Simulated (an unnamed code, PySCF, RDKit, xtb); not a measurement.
**Isomers of YClF2, a sample narrowed down**

Which of a sample of isomers of YClF2 is the most stable in the gas at 298.15 K, and what are its properties? The sample is small against all isomers, and the most stable one of this formula need not be in it.

Plan: many cheap relaxations first (GFN2-xTB), then density-functional screening, relaxation at PBE0-D4/def2-SVP, vibrations and a final energy. The numbers are computed, not measured.

1 further run of the same task is left out (set aside as unsound or not needed).

## 1. Possible bonding patterns

Isomers were drawn by moving bonds and hydrogen atoms under normal valences; this is a sample, not all of them. O–O, O–halogen and N–halogen bonds and N–N–N chains are not drawn. That gives 1 candidate.

| label | SMILES | spin |
| --- | --- | --- |
| c641 | [F][Y]([F])[Cl] | singlet |

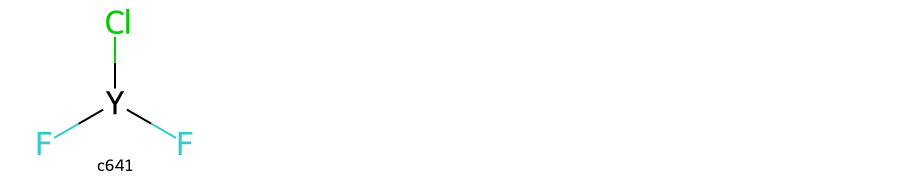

Structural formulas of the candidates.

Candidates are built by distance geometry, with a force field where one applies, in up to four conformers (letters a to d). 6 more come from a given structure, shaken or with two atoms exchanged.

## 2. First filter: tight binding

All 8 starts are relaxed the same way. One of them, c641b (drawn by moving bonds, embedded by distance geometry and UFF), in full:

File start.xyz:

```xyz
4
c641b
Cl    -2.204158    -1.047941     3.481658
F      0.915667    -2.370139     0.593178
F      2.447338     0.692077     2.650954
Y      0.501100    -0.541716     1.840939
```

Launch:

```
$ xtb start.xyz --gfn 2 --opt
```

The log of the run, shortened:

```text
* xtb version 6.7.1
[...]
          :  # basis functions                  28          :
[...]
          :  # electrons                        24          :
[...]
          :  Hamiltonian                  GFN2-xTB          :
[...]
          :  net charge                          0          :
          :  unpaired electrons                  0          :
[...]
   *** convergence criteria satisfied after 111 iterations ***
[...]
   *** GEOMETRY OPTIMIZATION CONVERGED AFTER 10 ITERATIONS ***
[...]
   *** convergence criteria satisfied after 3 iterations ***
[...]
         ::                     SUMMARY                     ::
         :::::::::::::::::::::::::::::::::::::::::::::::::::::
         :: total energy             -15.426021335598 Eh    ::
         :: gradient norm              0.000390480096 Eh/a0 ::
         :: HOMO-LUMO gap              1.649738043369 eV    ::
         ::.................................................::
         :: SCC energy               -15.438394998691 Eh    ::
         :: -> isotropic ES            0.061597522819 Eh    ::
         :: -> anisotropic ES          0.000054127993 Eh    ::
         :: -> anisotropic XC         -0.009468915448 Eh    ::
         :: -> dispersion             -0.002439795964 Eh    ::
         :: repulsion energy           0.012373663093 Eh    ::
         :: add. restraining           0.000000000000 Eh    ::
         :: total charge               0.000000000000 e     ::
         :::::::::::::::::::::::::::::::::::::::::::::::::::::
[...]
        12        2.0000           -0.4712860             -12.8243 (HOMO)
        13                         -0.4106592             -11.1746 (LUMO)
[...]
     #   Z          covCN         q      C6AA      α(0)
     1  17          0.722    -0.024    99.624    15.267
     2   9          0.629    -0.309    12.460     4.165
     3   9          0.629    -0.309    12.462     4.165
     4  39          1.980     0.642   677.995    84.647
[...]
     #   Z sym  total        # sym  WBO       # sym  WBO       # sym  WBO
 ---------------------------------------------------------------------------
     1  17      1.474 --     4      1.215     3      0.130     2      0.129
     2   9      1.161 --     4      0.963     1      0.129
     3   9      1.161 --     4      0.962     1      0.130
     4  39      3.140 --     1      1.215     2      0.963     3      0.962
 ---------------------------------------------------------------------------
[...]
molecular dipole:
                 x           y           z       tot (Debye)
 q only:       -1.067       0.814      -0.524
   full:       -0.866       1.438      -1.471       5.672
molecular quadrupole (traceless):
[...]
          | TOTAL ENERGY              -15.426021335598 Eh   |
          | GRADIENT NORM               0.000390480096 Eh/α |
          | HOMO-LUMO GAP               1.649738043369 eV   |
           -------------------------------------------------
[...]
```

## 3. Distinct minima at GFN2-xTB

5 of the 8 relaxations converged; 4 ended on a minimum already found. 1 distinct structure remains:

| label | start | SMILES after | spin | energy (kcal/mol) |
| --- | --- | --- | --- | --- |
| c641b | drawn | [F][Y]([F])[Cl] ‡ | singlet | 0.0 |

‡ marks the bonded skeleton alone, with all bonds drawn single: no Lewis structure was assigned that passes a check against the bond lengths.

## 4. Single points on the low minima

A choice of the minima (the low ones first, few conformers of a pattern, up to a cap) and the lowest that fell apart get a single point at r2SCAN-D4/def2-SVP on the tight-binding geometry, and one at HF/STO-3G for comparison. The lowest singlets are also tried as triplets at the same geometry (label ending in t). The first, c641b:

File input.yaml:

```yaml
basis:
  gaussian:
    orbitals: def2-SVP
crystal:
  periodic: [false, false, false]
  atoms:
    - {symbol: Cl, position_ang: [-1.199476, -0.957711, 3.196171]}
    - {symbol: F, position_ang: [0.832650, -2.105301, 1.090773]}
    - {symbol: F, position_ang: [1.720652, 0.117080, 2.745885]}
    - {symbol: Y, position_ang: [0.306120, -0.321787, 1.533899]}
hamiltonian:
  xc: r2scan
  dispersion: d4
scf:
  lower_state_search: "off"
output: {orbitals: {seedname: orbitals}}
```

Launch:

```
$ dft run input.yaml --threads 2 --pin off --max-ram 5220MiB --events-out events.jsonl --progress --plain --runs-dir runs
```

The log of the run, shortened:

```text
Warning: RAYON_NUM_THREADS=2 ignored (pool sized by the plan → 2); use --threads N
Functional definition: r2SCAN
  name "r2SCAN"
[...]
780 factors; their error is unknown
[...]
mean field -18995.01141099 eV, -698.0537940727 hartree, gradient 1.4e-6 eV, S^2 0.000000; 0 other end points of the search recorded, 0 dependent functions left out
reference -18995.01143405 eV, -698.0537949201 hartree; 23, 23 occupied and 54, 54 virtual orbitals, 780 factors
Total energy: -18995.03095166 eV, -698.0545121793 hartree
Checks for a lower state left out: stability, starts, cluster_reference, orbital_swaps, neighbouring_geometries, increment
```

Wall time 1.8 s (2 threads of Arm Neoverse V2, shared host).

Relative energies in kcal/mol, each column from its lowest structure that stays in one piece:

| label | SMILES | spin | GFN2-xTB | HF/STO-3G | r2SCAN-D4/def2-SVP |
| --- | --- | --- | --- | --- | --- |
| c641b | [F][Y]([F])[Cl] ‡ | singlet | 0.0 | 0.0 | 0.0 |
| c641bt | [F][Y]([F])[Cl] ‡ | triplet | – | – | 129.6 |

‡ marks the bonded skeleton alone, with all bonds drawn single: no Lewis structure was assigned that passes a check against the bond lengths.

## 5. Third filter: density-functional geometries

2 candidates are relaxed at PBE0-D4/def2-SVP (chosen among the lowest in one piece, with other spins of them). The first, c641b:

File input.yaml:

```yaml
crystal:
  periodic: [false, false, false]
  atoms:
    - {symbol: Cl, position_ang: [-1.199476, -0.957711, 3.196171]}
    - {symbol: F, position_ang: [0.832650, -2.105301, 1.090773]}
    - {symbol: F, position_ang: [1.720652, 0.117080, 2.745885]}
    - {symbol: Y, position_ang: [0.306120, -0.321787, 1.533899]}
basis:
  gaussian:
    orbitals: def2-SVP
hamiltonian:
  xc: pbe0
  dispersion: d4
scf:
  lower_state_search: "off"
relax:
  f_tol: 0.003
```

Launch:

```
$ dft run input.yaml --threads 2 --pin off --max-ram 5220MiB --events-out events.jsonl --progress --plain --runs-dir runs
```

The log of the run, shortened:

```text
Warning: RAYON_NUM_THREADS=2 ignored (pool sized by the plan → 2); use --threads N
[...]
Functional definition: PBE0
  name "PBE0"
[...]
764 factors; integrals over basis functions are off by at most 2.5e-4 eV
[...]
mean field -18987.90686792 eV, -697.7927069304 hartree, gradient 2.2e-6 eV, S^2 0.000000; 0 other end points of the search recorded, 0 dependent functions left out
[...]
reference -18987.90691420 eV, -697.7927086311 hartree; 23, 23 occupied and 54, 54 virtual orbitals, 764 factors
relax step   1: F+E_penalty+E_count = -18987.98600190 eV  Δ(F+E_penalty+E_count) = +0.000e0 eV  max|allowed force component| = 1.527e0 eV/Å  Δτ_max = 0.0000 Å  (15 SCF iters, accepted)
[...]
relax step   7: F+E_penalty+E_count = -18988.73001906 eV  Δ(F+E_penalty+E_count) = -1.611e-4 eV  max|allowed force component| = 2.546e-3 eV/Å  Δτ_max = 0.0197 Å  (20 SCF iters, accepted)
[...]
relax step   8: F+E_penalty+E_count = -18988.73002995 eV  Δ(F+E_penalty+E_count) = -1.090e-5 eV  max|allowed force component| = 1.244e-3 eV/Å  Δτ_max = 0.0071 Å  (13 SCF iters, accepted)
Total energy: -18988.73007776 eV, -697.8229593342 hartree
Atom 0 at    -1.675072    -0.800094     3.239656 Å, force     0.000711    -0.000053    -0.000353 eV/Å
Atom 1 at     0.895367    -2.120174     0.650128 Å, force     0.000078     0.001107     0.001094 eV/Å
Atom 2 at     1.930638     0.472878     2.581122 Å, force    -0.000880    -0.001244    -0.000646 eV/Å
Atom 3 at     0.509013    -0.820328     2.095822 Å, force     0.000091     0.000190    -0.000096 eV/Å
Dipole moment:     0.144858    -0.007258    -0.067944 e Å
Checks for a lower state left out: stability, starts, cluster_reference, orbital_swaps, neighbouring_geometries, increment
```

It took 11 s on 2 threads of Arm Neoverse V2, shared host.

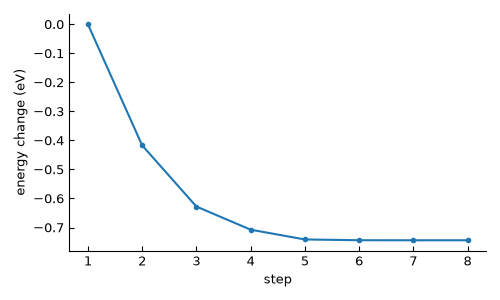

Energy along the run, all evaluated steps.

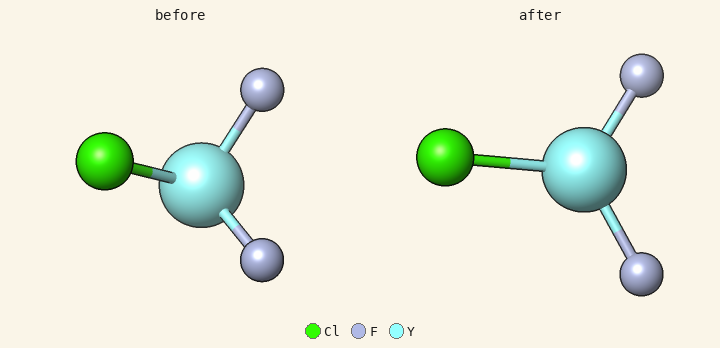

Before and after, at one scale.

After the run. Bond lengths: Cl1–Y4 2.466 Å, F2–Y4 1.982 Å, F3–Y4 1.982 Å. Angles: Cl1–Y4–F2 121.1°, Cl1–Y4–F3 121.1°, F2–Y4–F3 117.8°.

## 6. The relaxed candidates

| label | spin | r2SCAN-D4/def2-SVP (kcal/mol) | PBE0-D4/def2-SVP, relaxed (kcal/mol) | time |
| --- | --- | --- | --- | --- |
| c641b | singlet | 0.0 | 0.0 | 11 s |
| c641bt | triplet | 129.6 | 110.7 | 2 min |

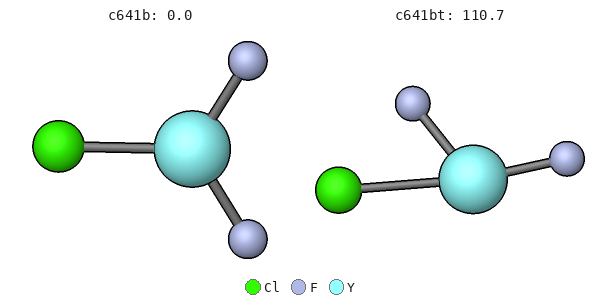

The relaxed structures, with energies at PBE0-D4/def2-SVP in kcal/mol.

## 7. Harmonic analysis of the finalists

The lowest few in one piece go on as finalists. Harmonic vibrations at PBE0-D4/def2-SVP test each finalist and give the zero-point energy and the thermal terms. The first, c641b:

File input.yaml:

```yaml
crystal:
  periodic: [false, false, false]
  atoms:
    - {symbol: Cl, position_ang: [-1.675072, -0.800094, 3.239656]}
    - {symbol: F, position_ang: [0.895367, -2.120174, 0.650128]}
    - {symbol: F, position_ang: [1.930638, 0.472878, 2.581122]}
    - {symbol: Y, position_ang: [0.509013, -0.820328, 2.095822]}
basis:
  gaussian:
    orbitals: def2-SVP
phonons: {}
scf:
  lower_state_search: off
hamiltonian:
  xc: pbe0
  dispersion: d4
```

Launch:

```
$ dft run input.yaml --threads 2 --pin off --max-ram 5220MiB --events-out events.jsonl --progress --plain --runs-dir runs
```

The log of the run, shortened:

```text
Warning: RAYON_NUM_THREADS=2 ignored (pool sized by the plan → 2); use --threads N
Functional definition: PBE0
  name "PBE0"
[...]
765 factors; integrals over basis functions are off by at most 2.4e-4 eV
[...]
mean field -18988.66109035 eV, -697.8204240937 hartree, gradient 7.5e-6 eV, S^2 0.000000; 0 other end points of the search recorded, 0 dependent functions left out
[...]
reference -18988.66113799 eV, -697.8204258442 hartree; 23, 23 occupied and 54, 54 virtual orbitals, 765 factors
[...]
765 factors; integrals over basis functions are off by at most 2.4e-4 eV
mean field -18988.66104022 eV, -697.8204222513 hartree, gradient 2.3e-6 eV, S^2 0.000000; 0 other end points of the search recorded, 0 dependent functions left out
[...]
reference -18988.66108786 eV, -697.8204240021 hartree; 23, 23 occupied and 54, 54 virtual orbitals, 765 factors
[...]
765 factors; integrals over basis functions are off by at most 2.4e-4 eV
[...]
765 factors; integrals over basis functions are off by at most 2.4e-4 eV
[...]
mean field -18988.66103604 eV, -697.8204220978 hartree, gradient 9.9e-7 eV, S^2 0.000000; 0 other end points of the search recorded, 0 dependent functions left out
[...]
reference -18988.66108367 eV, -697.8204238480 hartree; 23, 23 occupied and 54, 54 virtual orbitals, 765 factors
Total energy: -18988.73012840 eV, -697.8229611953 hartree
Atom 0 at    -1.675072    -0.800094     3.239656 Å, force     0.000950    -0.000343    -0.000072 eV/Å
Atom 1 at     0.895367    -2.120174     0.650128 Å, force     0.000675     0.000947     0.001448 eV/Å
Atom 2 at     1.930638     0.472878     2.581122 Å, force    -0.000456    -0.001803    -0.000582 eV/Å
Atom 3 at     0.509013    -0.820328     2.095822 Å, force    -0.001168     0.001199    -0.000793 eV/Å
Dipole moment:     0.144858    -0.007259    -0.067944 e Å
Vibrations: 47.60 105.75 142.75 366.44 621.75 641.00 cm⁻¹, zero-point energy 0.119353 eV
Checks for a lower state left out: stability, starts, cluster_reference, orbital_swaps, neighbouring_geometries, increment
```

Run time: 27 s. Hardware: 2 threads of Arm Neoverse V2, shared host.

## 8. Zero-point energy and free-energy terms

At 298.15 K and 1 atm, ideal gas, rigid rotor and harmonic oscillator:

| label | SMILES | spin | point group | lowest mode (cm⁻¹) | zero-point (kcal/mol) | G − E (kcal/mol) |
| --- | --- | --- | --- | --- | --- | --- |
| c641b | [F][Y]([F])[Cl] ‡ | singlet | C2v | 48 | 2.8 | -17.0 |
| c641bt | [F][Y]([F])[Cl] ‡ | triplet | Cs | 11 | 2.4 | -19.4 |

‡ marks the bonded skeleton alone, with all bonds drawn single: no Lewis structure was assigned that passes a check against the bond lengths.

## 9. Last filter: a higher level

Single points at CCSD(T)/def2-TZVP on the refined geometries decide the order.

c641b, CCSD(T)/def2-TZVP:

input.yaml: that of step 7 with these lines changed.

```diff
@@ -8,9 +8,3 @@
 basis:
-  gaussian:
-    orbitals: def2-SVP
-phonons: {}
-scf:
-  lower_state_search: off
-hamiltonian:
-  xc: pbe0
-  dispersion: d4
+  gaussian: {orbitals: def2-TZVP}
+correlation: {method: ccsd_t, frozen_orbitals: {"Y": 0, F: 1, Cl: 5}}
```

Launch:

```
$ dft run input.yaml --threads 2 --pin off --max-ram 5220MiB --events-out events.jsonl --progress --plain --runs-dir runs
```

The log of the run, shortened:

```text
Warning: RAYON_NUM_THREADS=2 ignored (pool sized by the plan → 2); use --threads N
Functional definition: HF
  name "HF"
[...]
978 factors; integrals over basis functions are off by at most 1.1e-3 eV
[...]
mean field -18956.65474141 eV, -696.6442124648 hartree, gradient 2.2e-6 eV, S^2 0.000000; 0 other end points of the search recorded, 0 dependent functions left out
7 core orbitals not correlated: weight in the atoms' cores, before any rotation towards them, 1.000 or more for the frozen orbitals, at most 0.000 for the correlated occupied ones
reference -18956.65474141 eV, -696.6442124648 hartree; 16, 16 occupied and 116, 116 virtual orbitals, 978 factors
second order -25.17199733 eV of doubles, -0.00000000 eV of singles
cycle   1  -24.93104324 eV  change    2.4e-1 eV  update   1.2e-1
[...]
cycle   9  -25.52249747 eV  change   -1.6e-5 eV  update   2.8e-5
perturbative correction -0.81148500 eV, -0.0298215235 hartree
Total energy: -18982.98872388 eV, -697.6119684706 hartree
```

It took 33 s on 2 threads of Arm Neoverse V2, shared host; peak memory 0.95 GiB.

## 10. c641bt at CCSD(T)/def2-TZVP

File input.yaml:

```yaml
crystal:
  periodic: [false, false, false]
  atoms:
    - {symbol: Cl, position_ang: [-1.006626, 0.045277, 3.777568]}
    - {symbol: F, position_ang: [1.276430, -1.989784, 0.157737]}
    - {symbol: F, position_ang: [1.202185, -0.104893, 3.021294]}
    - {symbol: "Y", position_ang: [0.187957, -1.218319, 1.610129]}
basis:
  gaussian:
    orbitals: def2-TZVP
magnetization:
  spin_polarized: true
  initial_magnetization: 2
correlation:
  method: ccsd_t
  frozen_orbitals: {"Y": 0, F: 1, Cl: 5}
scf:
  omitted_lower_state_checks: [cluster_reference]
```

Launch:

```
$ dft run input.yaml --threads 2 --pin off --max-ram 5220MiB --events-out events.jsonl --progress --plain --runs-dir runs
```

The log of the run, shortened:

```text
Warning: RAYON_NUM_THREADS=2 ignored (pool sized by the plan → 2); use --threads N
Functional definition: HF
  name "HF"
[...]
977 factors; integrals over basis functions are off by at most 9.0e-4 eV
[...]
mean field -18952.13764946 eV, -696.4782123972 hartree, gradient 3.1e-6 eV, S^2 2.013091; 9 other end points of the search recorded, 0 dependent functions left out
7 core orbitals not correlated: weight in the atoms' cores, before any rotation towards them, 1.000 or more for the frozen orbitals, at most 0.000 for the correlated occupied ones
reference -18952.13764946 eV, -696.4782123972 hartree; 17, 15 occupied and 115, 117 virtual orbitals, 977 factors
second order -24.51083493 eV of doubles, -0.00000000 eV of singles
cycle   1  -24.37571954 eV  change    1.4e-1 eV  update   1.4e-1
[...]
cycle  17  -25.08718120 eV  change    2.3e-5 eV  update   3.3e-5
perturbative correction -0.81610909 eV, -0.0299914559 hartree
Total energy: -18978.04093975 eV, -697.4301407576 hartree
Checks for a lower state left out: cluster_reference
```

Run time: 3.1 min. Hardware: 2 threads of Arm Neoverse V2, shared host; peak memory 2.4 GiB.

## 11. Putting it together

Energies in kcal/mol from c641b; G adds the thermal terms to the CCSD(T)/def2-TZVP energy. The columns left of the relaxed level are at the tight-binding geometries.

| label | SMILES | spin | r2SCAN-D4/def2-SVP | PBE0-D4/def2-SVP | HF/def2-TZVP | MP2/def2-TZVP | CCSD(T)/def2-TZVP | G | share at equilibrium | T1 |
| --- | --- | --- | --- | --- | --- | --- | --- | --- | --- | --- |
| c641b | [F][Y]([F])[Cl] ‡ | singlet | 0.0 | 0.0 | 0.0 | 0.0 | 0.0 | 0.0 | 100.0 % | 0.013 |
| c641bt | [F][Y]([F])[Cl] ‡ | triplet | 129.6 | 110.7 | 104.2 | 119.4 | 114.1 | 111.8 | < 0.1 % | 0.023 |

‡ marks the bonded skeleton alone, with all bonds drawn single: no Lewis structure was assigned that passes a check against the bond lengths.

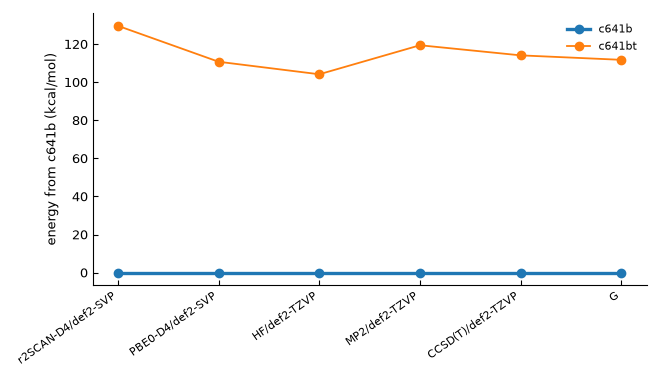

The finalists at each level, measured from c641b.

Lowest found: c641b, `[F][Y]([F])[Cl]` ‡, a singlet of point group C2v. Bond lengths: Cl1–Y4 2.466 Å, F2–Y4 1.982 Å, F3–Y4 1.982 Å. Angles: Cl1–Y4–F2 121.1°, Cl1–Y4–F3 121.1°, F2–Y4–F3 117.8°.

```xyz
4

Cl   -1.6751   -0.8001    3.2397
F     0.8954   -2.1202    0.6501
F     1.9306    0.4729    2.5811
Y     0.5090   -0.8203    2.0958
```

‡ marks the bonded skeleton alone, with all bonds drawn single: no Lewis structure was assigned that passes a check against the bond lengths.

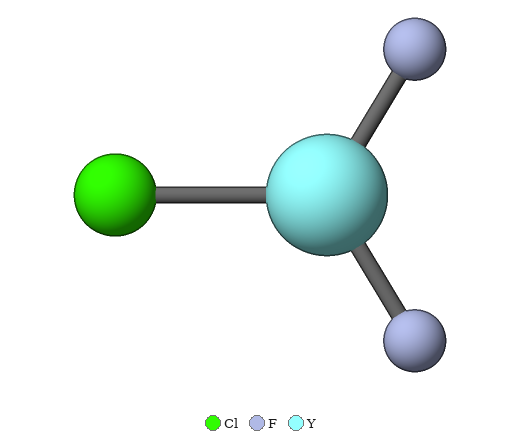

The lowest structure found, seen from a chosen angle (chlorine green, fluorine light blue, yttrium light teal).

## 12. Density, orbitals and dipole (PBE0/def2-TZVPD)

File input.yaml:

```yaml
crystal:
  periodic: [false, false, false]
  atoms:
    - {symbol: Cl, position_ang: [-1.675072, -0.800094, 3.239656]}
    - {symbol: F, position_ang: [0.895367, -2.120174, 0.650128]}
    - {symbol: F, position_ang: [1.930638, 0.472878, 2.581122]}
    - {symbol: Y, position_ang: [0.509013, -0.820328, 2.095822]}
basis:
  gaussian:
    orbitals: def2-TZVPD
output:
  forces: true
  orbitals: {seedname: orbitals}
hamiltonian:
  xc: pbe0
```

Launch:

```
$ dft run input.yaml --threads 2 --pin off --max-ram 5220MiB --events-out events.jsonl --progress --plain --runs-dir runs
```

The log of the run, shortened:

```text
Warning: RAYON_NUM_THREADS=2 ignored (pool sized by the plan → 2); use --threads N
Functional definition: PBE0
  name "PBE0"
[...]
1084 factors; their error is unknown
[...]
mean field -18999.80906626 eV, -698.2301046520 hartree, gradient 1.0e-5 eV, S^2 0.000000; 0 other end points of the search recorded, 0 dependent functions left out
[...]
reference -18999.80911624 eV, -698.2301064886 hartree; 23, 23 occupied and 143, 143 virtual orbitals, 1084 factors
Total energy: -18999.80911624 eV, -698.2301064886 hartree
Atom 0 at    -1.675072    -0.800094     3.239656 Å, force    -0.035580     0.000063     0.018969 eV/Å
Atom 1 at     0.895367    -2.120174     0.650128 Å, force     0.020539    -0.047350    -0.055362 eV/Å
Atom 2 at     1.930638     0.472878     2.581122 Å, force     0.057929     0.046375     0.014449 eV/Å
Atom 3 at     0.509013    -0.820328     2.095822 Å, force    -0.042889     0.000913     0.021943 eV/Å
Dipole moment:     0.138750    -0.007208    -0.064737 e Å
```

It took 4.2 s on 2 threads of Arm Neoverse V2, shared host.

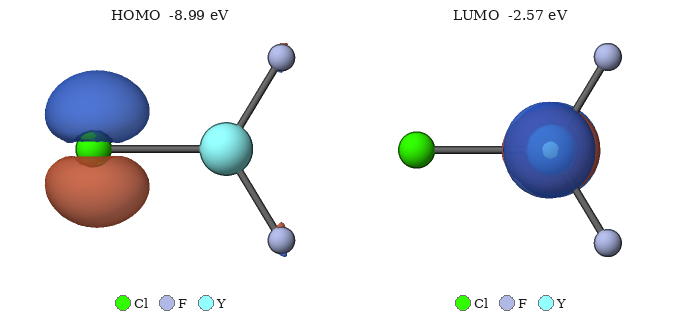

Frontier orbitals of this run, surfaces at ±0.2 Å^-3/2.

(Part 1 of 2 ends here.)
